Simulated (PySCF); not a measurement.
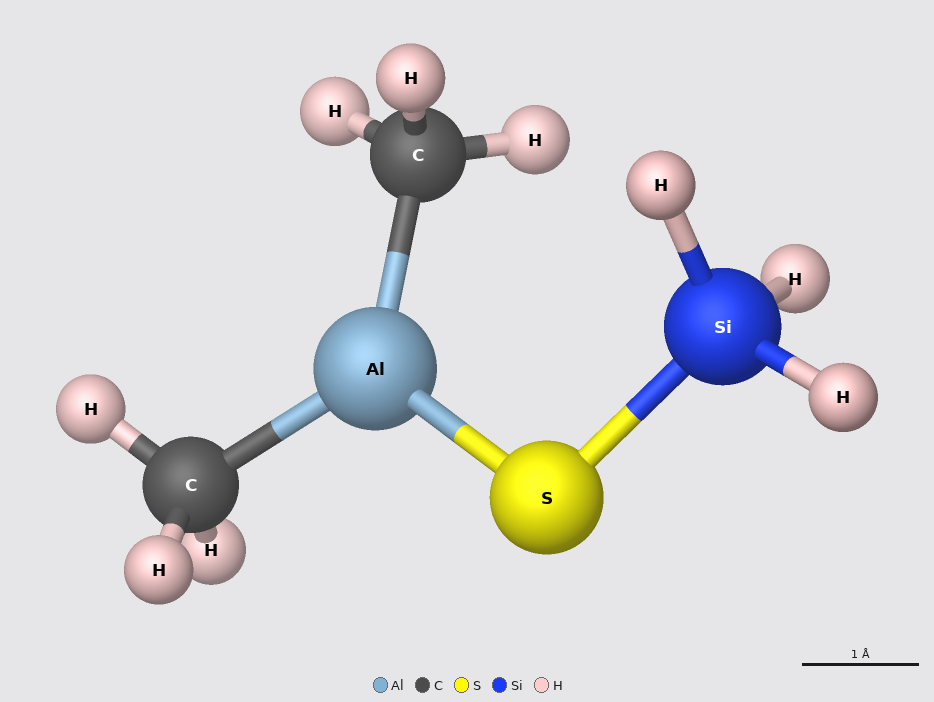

> Which formula does it have?

C2H9AlSSi, 14 atoms: 2 carbon, 9 hydrogen, 1 aluminium, 1 sulfur and 1 silicon.

> Which point group does it belong to?

C1.

More results for the same structure follow; atom numbers are the same in all pictures, views and colours differ. The geometry was computed by an optimisation with PBE0-D3(BJ)/def2-SVP. No frequency run is at hand to confirm it as a minimum.

**Excitation**

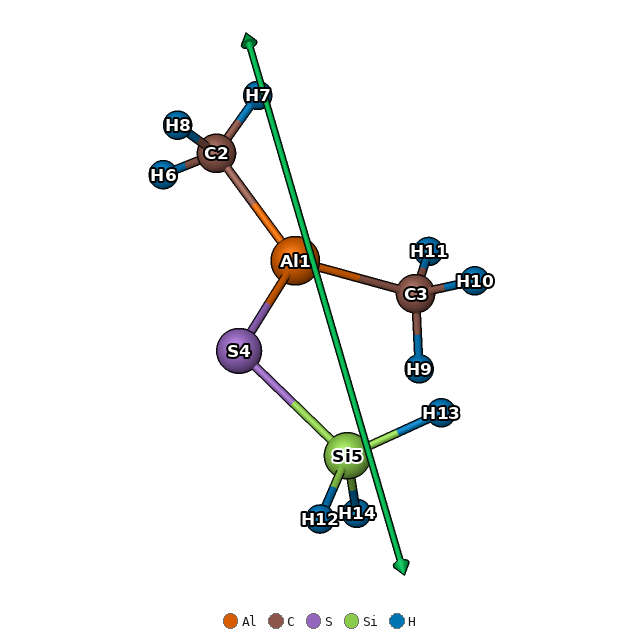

The double arrow shows the direction of the transition dipole to excited singlet state 7 (its length means nothing). No frequency run is at hand to confirm it as a minimum. Method: TDDFT CAM-B3LYP/def2-SVPD, vertical, gas phase, core orbitals frozen in the response (PySCF 2.14.0).

> How is the transition polarised?

Close to the long direction C2···Si5.

> Give its energy, strength and character.

6.99 eV (177 nm), oscillator strength 0.13, mainly HOMO−2 → LUMO (weight 0.70); transition dipole 2.17 D.

**Levels of theory compared**

No frequency run is at hand to confirm it as a minimum. Program: PySCF 2.14.0.

At this fixed geometry, give HOMO–LUMO gap (eV) at these levels: B3LYP/pcSseg-1 (pcSseg-2 on Al); CAM-B3LYP/def2-SVPD; PBE/pcSseg-1 (pcSseg-2 on Al); PBE0/pcSseg-1 (pcSseg-2 on Al).

| level | HOMO–LUMO gap (eV) |
| --- | --- |
| B3LYP/pcSseg-1 (pcSseg-2 on Al) | 6.30 |
| CAM-B3LYP/def2-SVPD | 8.92 |
| PBE/pcSseg-1 (pcSseg-2 on Al) | 4.83 |
| PBE0/pcSseg-1 (pcSseg-2 on Al) | 6.75 |

**Charges**

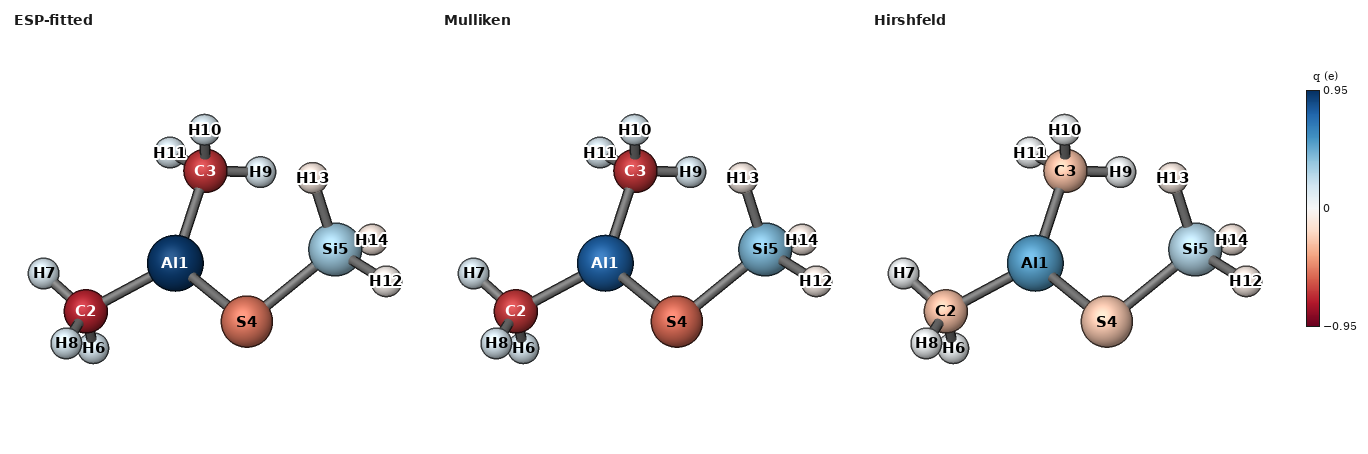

Atomic charges of one calculation by 3 schemes, on one colour scale. No frequency run is at hand to confirm it as a minimum. Level of theory: PBE0/pcSseg-1 (pcSseg-2 on Al) (PySCF 2.14.0).

> On which atom do the schemes disagree most?

On C2 (from −0.72 to −0.28 e).

List the charges (e), one line for each set of equivalent atoms.

| atom | ESP-fitted | Mulliken | Hirshfeld |
| --- | --- | --- | --- |
| Al1 | 0.91 | 0.79 | 0.53 |
| C2 | −0.72 | −0.67 | −0.28 |
| C3 | −0.68 | −0.68 | −0.28 |
| S4 | −0.50 | −0.54 | −0.25 |
| Si5 | 0.34 | 0.42 | 0.28 |
| H6 | 0.15 | 0.15 | 0.04 |
| H7 | 0.14 | 0.14 | 0.03 |
| H8 | 0.16 | 0.15 | 0.04 |
| H9 | 0.14 | 0.15 | 0.03 |
| H10 | 0.14 | 0.15 | 0.04 |
| H11 | 0.14 | 0.15 | 0.04 |
| H12 | −0.04 | −0.06 | −0.07 |
| H13 | −0.09 | −0.07 | −0.07 |
| H14 | −0.08 | −0.07 | −0.07 |

Mulliken values depend strongly on the basis set and can even reverse the polarity of a bond.

Wall-clock times with 14 atoms in the input: B3LYP/pcSseg-1 Al:pcSseg-2 NMR shielding, 43 s; PBE/pcSseg-1 Al:pcSseg-2 NMR shielding, 63 s; PBE0/pcSseg-1 Al:pcSseg-2 NMR shielding, 88 s; PBE0-D3(BJ)/def2-SVP geometry optimisation, 2.6 min; TDDFT CAM-B3LYP/def2-SVPD, 6.1 min. They ran on one thread of Intel Xeon at 2.5 GHz. The times give a sense of scale, and aren't a controlled comparison. The hosts were shared with other jobs.
